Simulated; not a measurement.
**A two-dimensional sheet of GaN of the honeycomb type: buckling against lattice constant**

How does the energy of a two-dimensional sheet of GaN of the honeycomb type (2 atoms in the cell) change over two coordinates at once? A grid of runs gives the map.

Method: DFT LDA, scalar-relativistic, plane waves, PAW.

27 further runs of the same task are left out: 27 set aside as unsound or not needed.

**1. The starting structure**

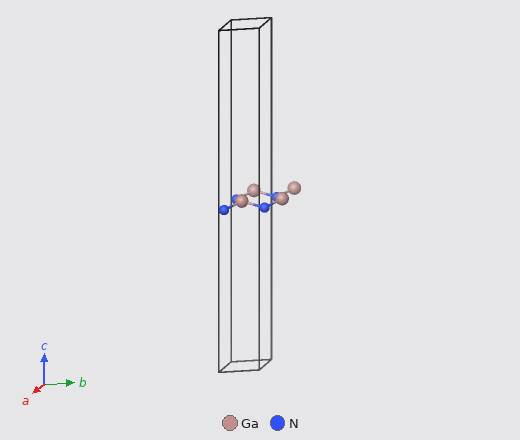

The starting structure, seen slightly off an axis (gallium pink, nitrogen blue). 2×2×1 cells are drawn.

Structure file:

```
Ga N
1.0
     3.27532    0.00000    0.00000
    -1.63766    2.83651    0.00000
     0.00000    0.00000   28.00000
Ga N
1 1
Direct
  0.33333 0.66667 0.50689
  0.66667 0.33333 0.49311
```

**2. A first look at the start**

File input.yaml:

```yaml
crystal:
  lattice:
    - [3.2753186105, 0.0, 0.0]
    - [-1.6376593052, 2.8365091221, 0.0]
    - [0.0, 0.0, 28.0]
  atoms:
    - { symbol: Ga, position: [0.3333333333, 0.6666666667, 0.5068928571] }
    - { symbol: "N", position: [0.6666666667, 0.3333333333, 0.4931071429] }
  periodic: [true, true, false]
basis:
  ecutwfc: 420
kpoints:
  mp_grid: { grid: [6, 6, 1] }
hamiltonian:
  xc: lda
scf:
  occupations: { method: gaussian, width: 0.1 }
output:
  forces: true
  stress: true
  eigenvalues: true
```

The run is started by

```console
$ dft run input.yaml --threads 4 --pin off --max-ram 12288MiB --backend cpu --events-out ev --progress --plain --runs-dir out
```

Output, shortened:

```text
[...]
SCF converged after 7 iterations
Free energy (F): -4080.578575 eV
[...]
E sigma→0 (E₀):  -4080.578575 eV
Fermi energy:    -5.039995 eV
[...]
--- Forces (eV/Å), atoms counted from 1 ---
  atom   1  Ga    -0.00000000    -0.00000000    -1.89227779
  atom   2  N      0.00000000     0.00000000     1.89202660
[...]
--- 2D stress c σ (N/m, compression-positive) ---
       -7.010128      -0.000000       0.000000
        0.000000      -7.010128       0.000000
        0.000000       0.000000       0.000000
  P = ½ c Tr σ = -7.0101 N/m
--- Band table (eV; the first three rows and the last of 7) ---
  k-point 0: bands = ["-20.5303", "-19.3428", "-19.3428", "-19.1802", "-19.1802", "-18.4580", "-8.5167", "-6.0740", "-6.0740", "-4.1760", "-1.5219 (-1.5226°)", "-0.6824", "0.1646"]
[...]
  ° read free of the cell's end (the report's vacuum.weakly_bound_levels)
```

Wall time 0.42 s (4 threads of AMD EPYC 9R45 (Zen 5), shared host); peak memory 0.47 GiB.

Read-out: largest force 1.89 eV/Å, gap on this mesh 1.73 eV. Stress or forces are large, so a loose relaxation on a coarse mesh comes first.

(Part 1 of 4 ends here.)
